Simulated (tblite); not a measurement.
Geometry relaxation of B₂Si₂H₅F₃ (part 1 of 2)

- system: B₂Si₂H₅F₃
- method: GFN2-xTB geometry optimisation, gas phase (tblite 0.8.0)

It belongs to a series of runs on one base structure; here: C replaced by Si.

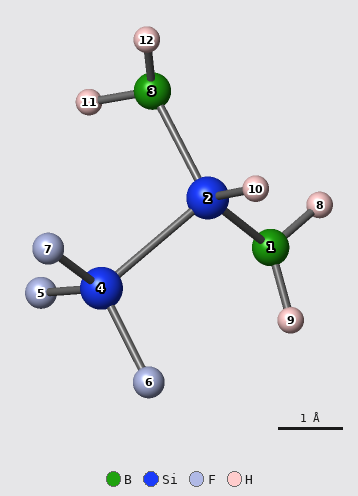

**Figure 1.** The input geometry (ball-and-stick view, seen at a tilt; atoms are numbered from 1 in the order of the input).

Key numbers:

```tsv
quantity	value
outcome	converged
total energy	−620.4054 eV
hardware	1 CPU thread, shared host
wall time	1.4 s
peak memory	0.18 GiB
```

Input:
```
{"job": {"kind": "relax", "xc": "GFN2-xTB", "basis": "xTB"}, "charge": 0, "multiplicity": 1}
B      0.129600     1.872600     0.746900
Si     0.419400     0.349100    -0.399100
B      1.822600    -0.833200     0.318700
Si    -1.470800    -0.856500    -0.334200
F     -1.661100    -1.343000     1.282900
F     -2.696900     0.200800    -0.819200
F     -1.266600    -2.154200    -1.372700
H      1.054800     2.518800     1.071900
H     -0.880400     2.484300     0.563500
H      0.644700     0.680400    -1.781500
H      1.434800    -1.531900     1.200300
H      2.471200    -1.388000    -0.503700
```

The first line tells a small driver script what to run in tblite; the rest is the geometry in Å.

Launched with:
```bash
OMP_NUM_THREADS=1 python <driver script> task.json out
```

Output:
```
step      E/eV     max force
  0    -618.94552    2.360
  1    -619.30891    1.901
  2    -619.77631    2.823
  3    -619.93090    1.394
  4    -620.12784    1.154
  5    -620.17701    0.884
  6    -620.21896    0.400
  7    -620.23504    0.380
  8    -620.26253    0.445
  9    -620.27727    0.425
 10    -620.28699    0.302
 11    -620.29283    0.246
 12    -620.29645    0.198
 13    -620.29875    0.123
 14    -620.30098    0.153
 15    -620.30334    0.181
 16    -620.30612    0.179
 17    -620.30862    0.147
 18    -620.31037    0.130
 19    -620.31190    0.128
 20    -620.31346    0.123
 21    -620.31487    0.107
 22    -620.31622    0.097
 23    -620.31765    0.110
 24    -620.31930    0.135
 25    -620.32095    0.121
 26    -620.32196    0.083
 27    -620.32235    0.054
 28    -620.32263    0.056
 29    -620.32305    0.081
 30    -620.32367    0.090
 31    -620.32433    0.077
 32    -620.32487    0.056
 33    -620.32536    0.070
 34    -620.32605    0.115
 35    -620.32718    0.147
 36    -620.32847    0.119
 37    -620.32933    0.052
 38    -620.32974    0.050
 39    -620.33003    0.064
 40    -620.33039    0.081
 41    -620.33086    0.074
 42    -620.33129    0.048
 43    -620.33157    0.038
 44    -620.33175    0.036
 45    -620.33190    0.046
 46    -620.33210    0.057
 47    -620.33233    0.062
 48    -620.33256    0.052
 49    -620.33271    0.029
 50    -620.33280    0.024
 51    -620.33288    0.033
 52    -620.33301    0.053
 53    -620.33321    0.066
 54    -620.33341    0.052
 55    -620.33355    0.022
 56    -620.33364    0.023
 57    -620.33375    0.035
 58    -620.33395    0.064
 59    -620.33441    0.096
 60    -620.33530    0.125
 61    -620.33646    0.123
 62    -620.33784    0.097
 63    -620.33888    0.138
 64    -620.33952    0.140
 65    -620.34091    0.098
 66    -620.34320    0.330
 67    -620.34656    0.121
 68    -620.35017    0.110
 69    -620.35275    0.543
 70    -620.35868    0.088
 71    -620.36158    0.134
 72    -620.35625    0.581
 73    -620.36532    0.162
 74    -620.36720    0.184
 75    -620.36757    0.480
 76    -620.37357    0.127
 77    -620.37540    0.163
 78    -620.37768    0.318
 79    -620.38062    0.084
 80    -620.38228    0.128
 81    -620.38578    0.161
 82    -620.38720    0.157
 83    -620.38920    0.177
 84    -620.39285    0.220
 85    -620.39548    0.128
 86    -620.39711    0.159
 87    -620.39834    0.091
 88    -620.39899    0.104
 89    -620.39955    0.095
 90    -620.40068    0.126
 91    -620.40175    0.062
 92    -620.40258    0.078
 93    -620.40306    0.071
 94    -620.40335    0.045
 95    -620.40347    0.021
 96    -620.40357    0.018
 97    -620.40360    0.019
 98    -620.40368    0.028
 99    -620.40379    0.028
100    -620.40388    0.021
101    -620.40393    0.020
102    -620.40397    0.026
103    -620.40401    0.028
104    -620.40409    0.028
105    -620.40423    0.025
106    -620.40442    0.023
107    -620.40457    0.021
108    -620.40464    0.012
109    -620.40465    0.012
110    -620.40467    0.014
111    -620.40471    0.015
112    -620.40476    0.024
113    -620.40484    0.028
114    -620.40491    0.019
115    -620.40496    0.021
116    -620.40500    0.021
117    -620.40505    0.020
118    -620.40512    0.029
119    -620.40522    0.030
120    -620.40532    0.028
121    -620.40539    0.020
122    -620.40542    0.010
123    -620.40543    0.009
```

Trajectory as extended XYZ (Å, eV, eV/Å), 40 of the 124 frames kept, from step=0 to step=123:
```
12
Properties=species:S:1:pos:R:3:forces:R:3 step=0 energy=-618.94552
B     0.1296    1.8726    0.7469   -0.2830   1.6590  -1.0310
Si    0.4194    0.3491   -0.3991    1.1640  -0.2160   1.1040
B     1.8226   -0.8332    0.3187   -1.2010  -1.3910  -0.9570
Si   -1.4708   -0.8565   -0.3342   -0.6270  -0.3600   0.0410
F    -1.6611   -1.3430    1.2829   -0.3860   0.3180  -2.3060
F    -2.6969    0.2008   -0.8192    1.0030  -1.9330   0.7380
F    -1.2666   -2.1542   -1.3727   -0.9610   1.2520   1.4040
H     1.0548    2.5188    1.0719   -0.1710  -0.1760   0.4520
H    -0.8804    2.4843    0.5635    0.3100  -0.2980   0.6240
H     0.6447    0.6804   -1.7815    0.0650   0.3700  -0.7620
H     1.4348   -1.5319    1.2003    0.6640   0.4480   0.1160
H     2.4712   -1.3880   -0.5037    0.4220   0.3260   0.5760
12
Properties=species:S:1:pos:R:3:forces:R:3 step=3 energy=-619.93090
B     0.1360    1.9655    0.6676    0.3840   0.1090  -0.5090
Si    0.4727    0.3476   -0.3537   -0.0530   0.5300  -0.6030
B     1.7444   -0.9307    0.2573   -0.1520  -0.4730  -0.1490
Si   -1.4529   -0.8451   -0.3351    1.1740   0.7430  -0.1100
F    -1.7035   -1.3355    1.1465   -0.5810  -0.3890   0.1950
F    -2.6572    0.0742   -0.7742   -0.7210  -0.2410  -0.0230
F    -1.3425   -2.0933   -1.2895   -0.5300  -0.5640  -0.1350
H     1.0483    2.5165    1.1111    0.1370   0.2790   0.3970
H    -0.8867    2.4814    0.6065   -0.4660   0.3000   0.2420
H     0.6467    0.7034   -1.8118   -0.0120   0.0770   0.2940
H     1.4816   -1.5100    1.2223    0.2510  -0.1660   0.4880
H     2.5143   -1.3746   -0.4730    0.5700  -0.2060  -0.0880
12
Properties=species:S:1:pos:R:3:forces:R:3 step=6 energy=-620.21896
B     0.1640    2.0435    0.5946    0.0310   0.1330   0.1710
Si    0.5276    0.4010   -0.3857    0.0590  -0.1100   0.0560
B     1.7032   -1.0220    0.2164    0.3140   0.1930   0.1180
Si   -1.3870   -0.8045   -0.3482   -0.2010  -0.0790  -0.0190
F    -1.7759   -1.3662    1.0921   -0.1120  -0.0950   0.0290
F    -2.7036   -0.0132   -0.7542   -0.2740  -0.0560  -0.0480
F    -1.4302   -2.1091   -1.2556   -0.1500  -0.1600  -0.0440
H     1.0508    2.5432    1.1660   -0.0910   0.2240   0.0820
H    -0.9140    2.5024    0.6510    0.1900   0.0580   0.0330
H     0.6512    0.7268   -1.8136    0.1420   0.1460  -0.3440
H     1.5319   -1.5125    1.2701    0.0980  -0.0320  -0.1200
H     2.5831   -1.3903   -0.4591   -0.0050  -0.2220   0.0850
12
Properties=species:S:1:pos:R:3:forces:R:3 step=9 energy=-620.27727
B     0.1797    2.0754    0.6009    0.1690  -0.2840  -0.0160
Si    0.5553    0.4121   -0.4022   -0.3930  -0.1550   0.0500
B     1.7435   -1.0129    0.2253    0.0610   0.1760  -0.0270
Si   -1.4152   -0.8139   -0.3571    0.1430   0.0980  -0.0600
F    -1.8124   -1.3891    1.0821   -0.0210  -0.0020  -0.0730
F    -2.7570   -0.0465   -0.7561   -0.0450  -0.1060  -0.0060
F    -1.4768   -2.1362   -1.2523   -0.0850   0.0460   0.0500
H     1.0406    2.5899    1.1954    0.0040   0.1620   0.0490
H    -0.8956    2.5206    0.6673    0.0010   0.0860  -0.0110
H     0.6739    0.7529   -1.8525    0.0920   0.0190   0.0700
H     1.5605   -1.5207    1.2684    0.0670   0.0580  -0.0730
H     2.6046   -1.4323   -0.4454    0.0070  -0.0980   0.0480
12
Properties=species:S:1:pos:R:3:forces:R:3 step=13 energy=-620.29875
B     0.1954    2.0608    0.6107   -0.0230   0.0310   0.0590
Si    0.5272    0.3982   -0.4042    0.0980   0.0300   0.0320
B     1.7621   -0.9913    0.2232   -0.0440  -0.0560  -0.0450
Si   -1.4234   -0.8125   -0.3657   -0.1120  -0.0440  -0.0230
F    -1.8225   -1.3938    1.0690    0.0120   0.0080   0.0110
F    -2.7782   -0.0692   -0.7588   -0.0740  -0.0150  -0.0350
F    -1.5001   -2.1392   -1.2475   -0.0290  -0.0340  -0.0420
H     1.0362    2.6190    1.2041    0.0210  -0.0390  -0.0530
H    -0.8769    2.5309    0.6680    0.0670  -0.0180  -0.0280
H     0.6920    0.7614   -1.8482    0.0110  -0.0040   0.1100
H     1.5786   -1.5112    1.2587    0.0470   0.0970   0.0280
H     2.6107   -1.4537   -0.4353    0.0250   0.0440  -0.0130
12
Properties=species:S:1:pos:R:3:forces:R:3 step=16 energy=-620.30612
B     0.2023    2.0566    0.6213    0.0400  -0.0270  -0.0220
Si    0.5244    0.3953   -0.3974   -0.0320  -0.0680   0.1630
B     1.7593   -0.9958    0.2110    0.0520  -0.0320   0.0490
Si   -1.4385   -0.8145   -0.3756   -0.0020   0.0020  -0.0350
F    -1.8267   -1.3945    1.0616    0.0050  -0.0020   0.0560
F    -2.8020   -0.0871   -0.7659   -0.0860   0.0210  -0.0420
F    -1.5195   -2.1452   -1.2511   -0.0070  -0.0380  -0.0550
H     1.0409    2.6257    1.1999    0.1050  -0.0250   0.0030
H    -0.8601    2.5342    0.6639   -0.0970   0.0350  -0.0060
H     0.7028    0.7650   -1.8225    0.0100   0.0610  -0.1150
H     1.5979   -1.4865    1.2621    0.0180   0.0340   0.0580
H     2.6204   -1.4540   -0.4333   -0.0050   0.0410  -0.0540
12
Properties=species:S:1:pos:R:3:forces:R:3 step=19 energy=-620.31190
B     0.2097    2.0515    0.6316   -0.0200   0.0430  -0.0220
Si    0.5177    0.3845   -0.3786   -0.0780  -0.0370  -0.0950
B     1.7652   -1.0005    0.2089    0.0360   0.0260   0.0780
Si   -1.4585   -0.8186   -0.3874   -0.0060   0.0090  -0.0050
F    -1.8280   -1.3938    1.0605   -0.0010   0.0250  -0.0540
F    -2.8311   -0.1001   -0.7775    0.0270  -0.0430   0.0000
F    -1.5359   -2.1538   -1.2615   -0.0100   0.0400   0.0080
H     1.0577    2.6270    1.1945    0.0470  -0.0540  -0.0130
H    -0.8529    2.5397    0.6585    0.0020   0.0030   0.0190
H     0.7127    0.7746   -1.8087   -0.0350   0.0170   0.0440
H     1.6173   -1.4619    1.2730    0.0480  -0.0480   0.0810
H     2.6272   -1.4494   -0.4393   -0.0110   0.0190  -0.0400
12
Properties=species:S:1:pos:R:3:forces:R:3 step=22 energy=-620.31622
B     0.2121    2.0518    0.6324   -0.0050  -0.0330  -0.0300
Si    0.5023    0.3713   -0.3737    0.0720   0.0600  -0.0170
B     1.7722   -1.0009    0.2201   -0.0320   0.0580   0.0250
Si   -1.4700   -0.8193   -0.3968   -0.0170  -0.0060  -0.0070
F    -1.8276   -1.3888    1.0546   -0.0230  -0.0020  -0.0120
F    -2.8465   -0.1121   -0.7864   -0.0140  -0.0090  -0.0080
F    -1.5457   -2.1537   -1.2693   -0.0060  -0.0050  -0.0130
H     1.0780    2.6148    1.1866   -0.0470  -0.0580  -0.0470
H    -0.8508    2.5442    0.6579    0.0770   0.0140   0.0390
H     0.7119    0.7835   -1.7951   -0.0400  -0.0110   0.0230
H     1.6378   -1.4522    1.2937    0.0900  -0.0330  -0.0130
H     2.6275   -1.4390   -0.4501   -0.0550   0.0250   0.0600
12
Properties=species:S:1:pos:R:3:forces:R:3 step=25 energy=-620.32095
B     0.2168    2.0465    0.6287    0.0210  -0.0650  -0.0070
Si    0.4940    0.3646   -0.3706   -0.0020  -0.0160   0.1200
B     1.7776   -0.9909    0.2374   -0.0300  -0.0010  -0.0060
Si   -1.4865   -0.8204   -0.4109    0.0480   0.0150  -0.0130
F    -1.8349   -1.3852    1.0432   -0.0310  -0.0220   0.0330
F    -2.8722   -0.1324   -0.7986   -0.0270   0.0330  -0.0160
F    -1.5635   -2.1562   -1.2801    0.0150  -0.0290  -0.0260
H     1.0945    2.5951    1.1718    0.0150  -0.0020  -0.0060
H    -0.8337    2.5545    0.6654   -0.0160   0.0420   0.0290
H     0.7066    0.7944   -1.7773   -0.0080  -0.0100  -0.1160
H     1.6819   -1.4450    1.3154    0.0440   0.0280  -0.0480
H     2.6206   -1.4256   -0.4505   -0.0300   0.0270   0.0570
12
Properties=species:S:1:pos:R:3:forces:R:3 step=28 energy=-620.32263
B     0.2179    2.0408    0.6284   -0.0080   0.0250   0.0350
Si    0.4907    0.3612   -0.3635   -0.0270   0.0020  -0.0490
B     1.7760   -0.9871    0.2432   -0.0080  -0.0070  -0.0110
Si   -1.4902   -0.8208   -0.4154   -0.0200  -0.0160   0.0070
F    -1.8386   -1.3846    1.0410   -0.0240  -0.0110  -0.0170
F    -2.8790   -0.1353   -0.8036    0.0240   0.0090  -0.0030
F    -1.5656   -2.1575   -1.2857    0.0160   0.0040  -0.0010
H     1.1016    2.5860    1.1648    0.0220   0.0070   0.0030
H    -0.8284    2.5603    0.6701    0.0060   0.0130   0.0200
H     0.7023    0.7949   -1.7782   -0.0160  -0.0460  -0.0020
H     1.6994   -1.4410    1.3198    0.0100   0.0170   0.0180
H     2.6152   -1.4176   -0.4469    0.0250   0.0020  -0.0010
12
Properties=species:S:1:pos:R:3:forces:R:3 step=32 energy=-620.32487
B     0.2196    2.0399    0.6389    0.0240   0.0030  -0.0510
Si    0.4759    0.3576   -0.3661    0.0220   0.0150   0.0110
B     1.7711   -0.9846    0.2465    0.0400   0.0350   0.0060
Si   -1.4994   -0.8263   -0.4200   -0.0120  -0.0050   0.0110
F    -1.8570   -1.3910    1.0332   -0.0290  -0.0250  -0.0070
F    -2.8829   -0.1351   -0.8132   -0.0030   0.0040  -0.0150
F    -1.5636   -2.1601   -1.2948   -0.0010   0.0020   0.0030
H     1.1205    2.5773    1.1576   -0.0170  -0.0140   0.0030
H    -0.8194    2.5757    0.6875    0.0320  -0.0190   0.0320
H     0.6900    0.7771   -1.7861   -0.0190  -0.0290   0.0330
H     1.7283   -1.4256    1.3309   -0.0440   0.0330   0.0070
H     2.6180   -1.4055   -0.4405    0.0070   0.0000  -0.0320
12
Properties=species:S:1:pos:R:3:forces:R:3 step=35 energy=-620.32718
B     0.2275    2.0409    0.6384    0.0290  -0.0210  -0.0410
Si    0.4665    0.3569   -0.3681   -0.0050  -0.0830   0.1210
B     1.7782   -0.9727    0.2511    0.0260   0.0140   0.0020
Si   -1.5116   -0.8326   -0.4219    0.0680   0.0430   0.0030
F    -1.8833   -1.4044    1.0239   -0.0340  -0.0300   0.0150
F    -2.8887   -0.1351   -0.8260   -0.0080  -0.0050  -0.0170
F    -1.5635   -2.1631   -1.3025   -0.0100   0.0070   0.0030
H     1.1347    2.5687    1.1528    0.0340  -0.0050   0.0080
H    -0.8027    2.5866    0.7121   -0.0280  -0.0190   0.0100
H     0.6750    0.7538   -1.7872    0.0020   0.0180  -0.0670
H     1.7461   -1.4034    1.3425   -0.0370   0.0540  -0.0470
H     2.6231   -1.3962   -0.4410   -0.0350   0.0270   0.0120
12
Properties=species:S:1:pos:R:3:forces:R:3 step=38 energy=-620.32974
B     0.2387    2.0396    0.6354    0.0070  -0.0020   0.0360
Si    0.4526    0.3470   -0.3586    0.0150   0.0010  -0.0320
B     1.7859   -0.9570    0.2562   -0.0110   0.0080   0.0070
Si   -1.5226   -0.8378   -0.4225    0.0030   0.0040   0.0240
F    -1.9186   -1.4230    1.0121   -0.0280  -0.0170   0.0000
F    -2.8915   -0.1340   -0.8448    0.0120  -0.0190  -0.0070
F    -1.5607   -2.1628   -1.3124   -0.0120   0.0200   0.0070
H     1.1592    2.5518    1.1435    0.0370  -0.0010  -0.0190
H    -0.7838    2.5959    0.7435   -0.0140  -0.0420  -0.0240
H     0.6530    0.7221   -1.7902   -0.0010   0.0260  -0.0010
H     1.7636   -1.3660    1.3542    0.0010   0.0100  -0.0130
H     2.6254   -1.3767   -0.4424   -0.0080   0.0110   0.0210
12
Properties=species:S:1:pos:R:3:forces:R:3 step=41 energy=-620.33086
B     0.2453    2.0364    0.6408    0.0110  -0.0230  -0.0050
Si    0.4485    0.3423   -0.3569   -0.0050   0.0650  -0.0340
B     1.7864   -0.9506    0.2590   -0.0040   0.0120  -0.0090
Si   -1.5272   -0.8384   -0.4206   -0.0310  -0.0240   0.0170
F    -1.9359   -1.4317    1.0073   -0.0170  -0.0060   0.0060
F    -2.8951   -0.1403   -0.8542    0.0040   0.0100  -0.0020
F    -1.5653   -2.1596   -1.3157    0.0090   0.0010  -0.0020
H     1.1764    2.5451    1.1352   -0.0100   0.0020  -0.0190
H    -0.7785    2.5920    0.7490    0.0220  -0.0340   0.0000
H     0.6469    0.7194   -1.7889   -0.0050   0.0230   0.0090
H     1.7744   -1.3486    1.3583   -0.0040  -0.0180   0.0490
H     2.6251   -1.3667   -0.4393    0.0310  -0.0110  -0.0100
12
Properties=species:S:1:pos:R:3:forces:R:3 step=44 energy=-620.33175
B     0.2528    2.0337    0.6427    0.0060  -0.0100  -0.0230
Si    0.4460    0.3458   -0.3619   -0.0190  -0.0280   0.0130
B     1.7890   -0.9408    0.2611   -0.0050  -0.0190  -0.0030
Si   -1.5312   -0.8415   -0.4137    0.0010   0.0000  -0.0060
F    -1.9584   -1.4443    1.0048   -0.0060   0.0060   0.0060
F    -2.8926   -0.1397   -0.8619   -0.0020   0.0180   0.0080
F    -1.5640   -2.1567   -1.3176    0.0170  -0.0090  -0.0030
H     1.1884    2.5413    1.1286   -0.0110   0.0100  -0.0100
H    -0.7718    2.5841    0.7592    0.0110  -0.0110   0.0180
H     0.6376    0.7143   -1.7946   -0.0020   0.0320  -0.0160
H     1.7770   -1.3361    1.3635   -0.0020   0.0050   0.0030
H     2.6284   -1.3606   -0.4362    0.0130   0.0050   0.0120
12
Properties=species:S:1:pos:R:3:forces:R:3 step=47 energy=-620.33233
B     0.2568    2.0296    0.6396   -0.0050   0.0110   0.0070
Si    0.4422    0.3437   -0.3640    0.0310  -0.0420  -0.0340
B     1.7880   -0.9404    0.2614    0.0020  -0.0140   0.0130
Si   -1.5332   -0.8434   -0.4102   -0.0080   0.0020  -0.0090
F    -1.9685   -1.4480    1.0053   -0.0030   0.0090  -0.0120
F    -2.8895   -0.1349   -0.8630   -0.0030   0.0040   0.0090
F    -1.5586   -2.1559   -1.3184    0.0040  -0.0050   0.0050
H     1.1914    2.5411    1.1221    0.0100   0.0080  -0.0150
H    -0.7679    2.5757    0.7656   -0.0150   0.0040   0.0170
H     0.6325    0.7198   -1.7986   -0.0110   0.0060   0.0290
H     1.7755   -1.3313    1.3670   -0.0020   0.0110  -0.0340
H     2.6325   -1.3567   -0.4328   -0.0020   0.0070   0.0230
12
Properties=species:S:1:pos:R:3:forces:R:3 step=50 energy=-620.33280
B     0.2622    2.0252    0.6389   -0.0110  -0.0050   0.0100
Si    0.4391    0.3363   -0.3663    0.0060   0.0150   0.0050
B     1.7878   -0.9400    0.2629    0.0130   0.0120  -0.0050
Si   -1.5393   -0.8454   -0.4105    0.0010   0.0040  -0.0090
F    -1.9825   -1.4518    1.0017    0.0020   0.0090  -0.0130
F    -2.8928   -0.1342   -0.8667   -0.0040   0.0010   0.0040
F    -1.5573   -2.1566   -1.3207   -0.0050  -0.0040   0.0060
H     1.2004    2.5397    1.1116    0.0080   0.0000  -0.0230
H    -0.7620    2.5704    0.7758   -0.0090  -0.0020   0.0120
H     0.6260    0.7249   -1.7965   -0.0070  -0.0080   0.0060
H     1.7819   -1.3192    1.3706   -0.0100  -0.0120   0.0060
H     2.6375   -1.3497   -0.4269    0.0170  -0.0100   0.0020
12
Properties=species:S:1:pos:R:3:forces:R:3 step=54 energy=-620.33341
B     0.2627    2.0210    0.6401    0.0070   0.0050   0.0010
Si    0.4405    0.3341   -0.3690   -0.0340   0.0060   0.0390
B     1.7939   -0.9358    0.2631   -0.0010  -0.0130   0.0050
Si   -1.5414   -0.8452   -0.4124    0.0190   0.0090  -0.0020
F    -1.9969   -1.4529    0.9946    0.0090   0.0030   0.0170
F    -2.8929   -0.1285   -0.8666    0.0030  -0.0060  -0.0160
F    -1.5541   -2.1592   -1.3189   -0.0150   0.0050  -0.0080
H     1.2088    2.5409    1.0921   -0.0080   0.0030  -0.0180
H    -0.7618    2.5618    0.7945    0.0040  -0.0150   0.0140
H     0.6153    0.7265   -1.7972    0.0130  -0.0010  -0.0290
H     1.7773   -1.3150    1.3716   -0.0020  -0.0050  -0.0050
H     2.6500   -1.3483   -0.4178    0.0060   0.0090   0.0020
12
Properties=species:S:1:pos:R:3:forces:R:3 step=57 energy=-620.33375
B     0.2632    2.0177    0.6415    0.0010   0.0090  -0.0070
Si    0.4371    0.3324   -0.3662    0.0180  -0.0060  -0.0290
B     1.7951   -0.9358    0.2641   -0.0100   0.0020   0.0030
Si   -1.5424   -0.8446   -0.4142   -0.0170  -0.0120   0.0100
F    -2.0010   -1.4509    0.9927    0.0130   0.0040   0.0110
F    -2.8934   -0.1273   -0.8690    0.0060  -0.0070  -0.0190
F    -1.5547   -2.1593   -1.3196   -0.0150   0.0070  -0.0080
H     1.2139    2.5406    1.0775    0.0030   0.0210  -0.0020
H    -0.7615    2.5548    0.8043   -0.0010  -0.0050   0.0240
H     0.6117    0.7295   -1.7970    0.0100  -0.0150   0.0200
H     1.7767   -1.3134    1.3730   -0.0010  -0.0110  -0.0040
H     2.6564   -1.3445   -0.4130   -0.0060   0.0150   0.0020
```

Hardware used: one thread of Arm Neoverse N1. The machine was shared with other jobs.
